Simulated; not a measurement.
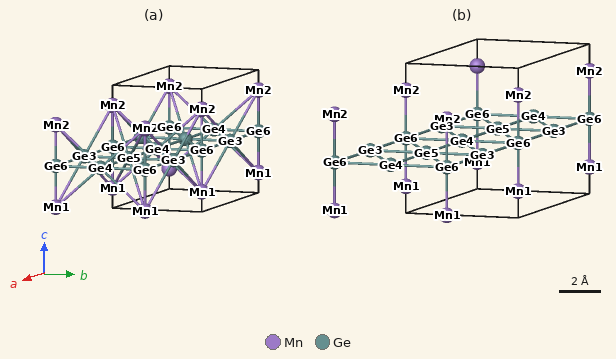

The structure of crystalline MnGe2 (a generated structure, set up in P6/mmm) (coarse preliminary run) before (left) and after (right) a relaxation, at one scale.

The picture is a ball-and-stick view of the cell of the calculation, repeated 2 × 1 × 1 with one cell outlined, seen from a free direction.

These are results of DFT PBE, scalar-relativistic, plane waves, PAW, not measurements. (plane-wave cutoff 420 eV; k-point mesh 6 × 6 × 4; occupations gaussian; smearing width 0.1 eV; collinear spin; cell and atoms relaxed; force threshold 0.04 eV/Å; at most 70 steps)

Describe what moved and what it gained.

The energy falls by 12.414 eV per cell of the calculation in 10 accepted moves (12 points after the start). The largest force component goes from 2.4 to 0.0013 eV/Å. The pressure goes from 68.27 to 0.13 GPa. At 2 points the geometry stayed and the basis and grid were re-selected for the new cell (energy shift of 0.747 eV per cell of the calculation at most each time). The largest moves relative to the cell, 0.11 Å, are those of Mn1 and Mn2. Mn1 goes along +c. Ge stays in place. The drawn cell changes as follows: a = b 4.419 → 5.558 Å (+25.8 %), c 6.255 → 7.619 Å (+21.8 %); the volume changes by +92.7 %. Some distances before and after: Mn1–Mn2 2.054 → 2.725 Å, Mn1–Ge3 3.049 → 3.703 Å, Ge3–Ge4 2.210 → 2.779 Å, Mn1–Ge6 2.101 → 2.447 Å. The space group stays P6/mmm (No. 191). Cost: 3.9 min on 1 thread of Intel(R) Xeon(R) Platinum 8488C (Sapphire Rapids), on a shared host, peak memory 0.79 GiB.
